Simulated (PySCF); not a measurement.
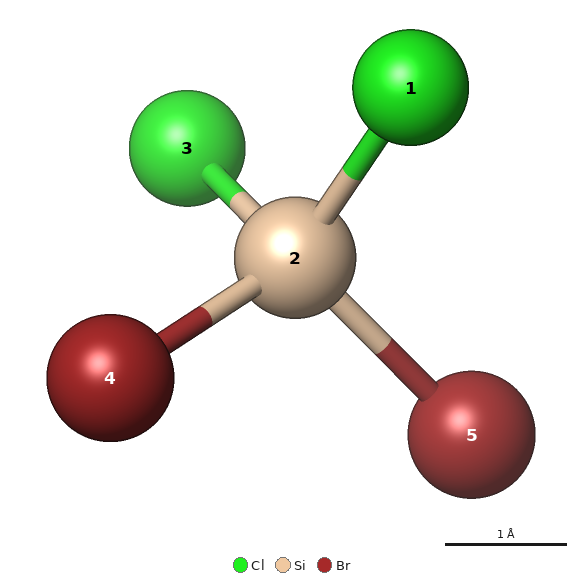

Orthographic view with a scale bar. The computed structure is the end point of a PBE0-D3(BJ)/def2-SVP optimisation. No frequency run is at hand to confirm it as a minimum.

Reconstruct the coordinates (Å) as seen: x to the right, y up, z towards the viewer, origin at the mean of the atomic positions.

```xyz
5
SiBr2Cl2
Cl   0.96   1.44   1.11
Si   0.00   0.03   0.00
Cl  -0.89   0.94  -1.60
Br  -1.53  -0.97   1.21
Br   1.47  -1.44  -0.72
```

Run time: the PBE0-D3(BJ)/def2-SVP geometry optimisation behind this (5 atoms in its input) took 51 s of wall time on one thread of Arm Neoverse V1, with a peak memory of 0.55 GiB. The host was shared with other jobs, which can slow a run.
